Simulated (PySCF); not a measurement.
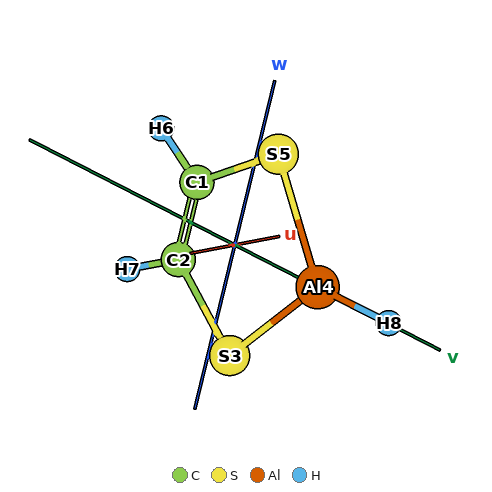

The lines u, v and w are the principal axes of the static dipole polarisability. Computed geometry: GFN2-xTB optimisation. No frequency run is at hand to confirm it as a minimum. Computed with CAM-B3LYP/def2-SVPD (PySCF 2.14.0).

Along which axis is the molecule most polarisable, and along which least?

Answer. Most along w (in the molecular plane, nearly parallel to the C1–C2 bond), least along u (normal to the molecular plane).

Give the three principal values.

Answer. u 62.9, v 95.1, w 102.4 bohr³; mean 86.8, anisotropy 36.4 bohr³.

The geometry is semi-empirical. Around Al such bond lengths and angles can be off by a tenth of an ångström or more and by several degrees, and values that hang on the shape move with them.

Run time: the TDDFT CAM-B3LYP/def2-SVPD run behind this (8 atoms in its input) took 24 s on one thread of Arm Neoverse N1, with a peak memory of 0.61 GiB. The host was shared with other jobs, which can slow a run.
